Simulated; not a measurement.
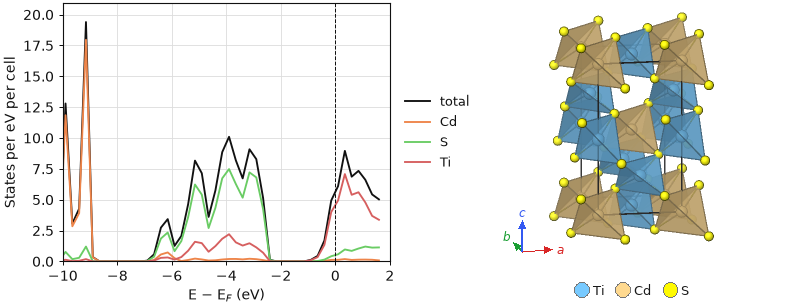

Density of states, beside the structure. Energies are counted from the Fermi level. The partial curves are projected on Löwdin-orthogonalised atomic shells.

Calculation on Ti2CdS4, space group I-4, 7 atoms in the cell, a structure borrowed from another compound.

DFT with PBE, PAW plane waves, spin-orbit coupling, 4×4×4 k mesh, 420 eV cutoff, Fermi-Dirac smearing of 0.1 eV.

Metal or insulator, and how many states lie at the Fermi level?

Answer. It is a metal. The density of states at the Fermi level isn't well fixed here: it changes fast, and within 0.3 eV it runs from 3 to 8.4 per eV and cell.

Where is the tallest peak in the window, and which states make it?

Answer. The tallest peak in the window is at −9.2 eV; by projected weight it is Cd almost alone.

What carries the states at the Fermi level?

Answer. By projected weight, the states within 0.3 eV of the Fermi level are Ti (90 %).

The run is magnetic, with a net spin moment of 1.5 μB a cell, so time reversal doesn't pair the spinor levels. The structure was built from a prototype or by substitution, so it need not be a known phase. The atoms aren't at rest in this cell (largest force 0.9 eV/Å), so the relaxed material can differ. The cell is at 11 GPa in this functional.

Run time: the run behind this (7 atoms in its input) took 3.2 min (wall time) on 4 threads (processor not recorded). The program was a development build.
